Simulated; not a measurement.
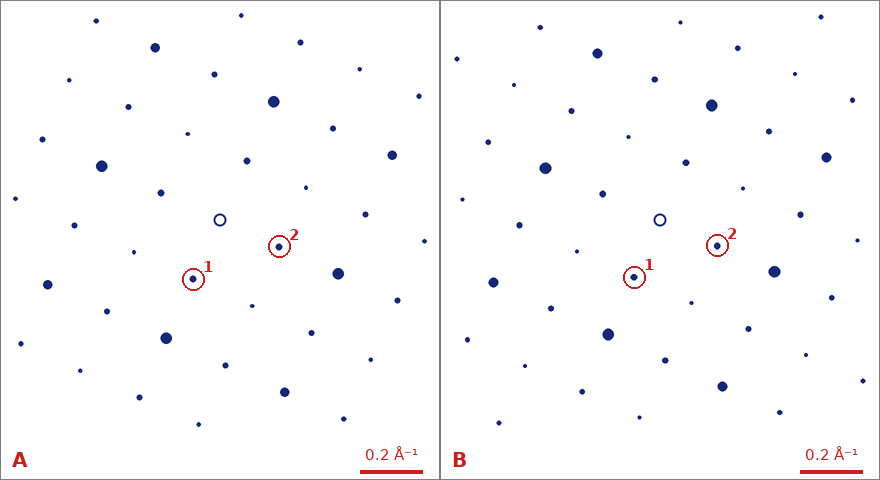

Kinematic electron diffraction patterns (120 kV, B = 0.5 Å², same scale) along [110] of the run's own cell, for the start and the end of one relaxation of Na2OsCl4O2 with the program, DFT, PAW plane waves, r2scan. k mesh 6×6×6. The start is a generated model structure, and the relaxation ends in the nearest stationary point of its symmetry, not necessarily the ground state. Spot 1 is -1 1 0 and spot 2 is 0 0 1 in both.

Start structure:

```yaml
crystal:
  lattice:
    - [-3.34205, 3.34205, 4.18353]
    - [3.34205, -3.34205, 4.18353]
    - [3.34205, 3.34205, -4.18353]
  atoms:
    - { symbol: Os, position: [0.00000, 0.00000, 0.00000] }
    - { symbol: O, position: [0.21200, 0.21200, 0.00000] }
    - { symbol: O, position: [0.78800, 0.78800, 0.00000] }
    - { symbol: Na, position: [0.75000, 0.25000, 0.50000] }
    - { symbol: Na, position: [0.25000, 0.75000, 0.50000] }
    - { symbol: Cl, position: [0.23000, 0.23000, 0.46000] }
    - { symbol: Cl, position: [0.23000, 0.77000, 0.00000] }
    - { symbol: Cl, position: [0.77000, 0.77000, 0.54000] }
    - { symbol: Cl, position: [0.77000, 0.23000, 0.00000] }
```

### Which pattern belongs to the start structure, and which to the relaxed one?

A is the start: its cell gives d(1) = 4.726 Å, d(2) = 4.726 Å and an angle of 90.0°. B is the relaxed structure, with d(1) = 4.889 Å (+3.4 %), d(2) = 4.889 Å (+3.4 %) and 90.0°.

### Summarise the relaxation behind the change.

The volume changed by -2.5 % to 20.25 Å³ an atom; with the mean shift removed, the atoms moved by up to 0.14 Å relative to the cell; the space group stayed I4/mmm (No. 139); the free energy fell by 200 meV an atom. Relaxed cell: a = 6.199 Å, b = 6.199 Å, c = 6.199 Å, α = 112.22°, β = 112.22°, γ = 104.11°.

Cost: the run behind this (9 atoms in its input) took 3.2 min of wall time on 2 threads of Arm Neoverse V1. Launch command: `dft run input.yaml --threads 2 --pin off --max-ram 3584MiB --backend cpu --events-out ev --progress --plain --runs-dir out`. The host was shared, and the program was a development build.
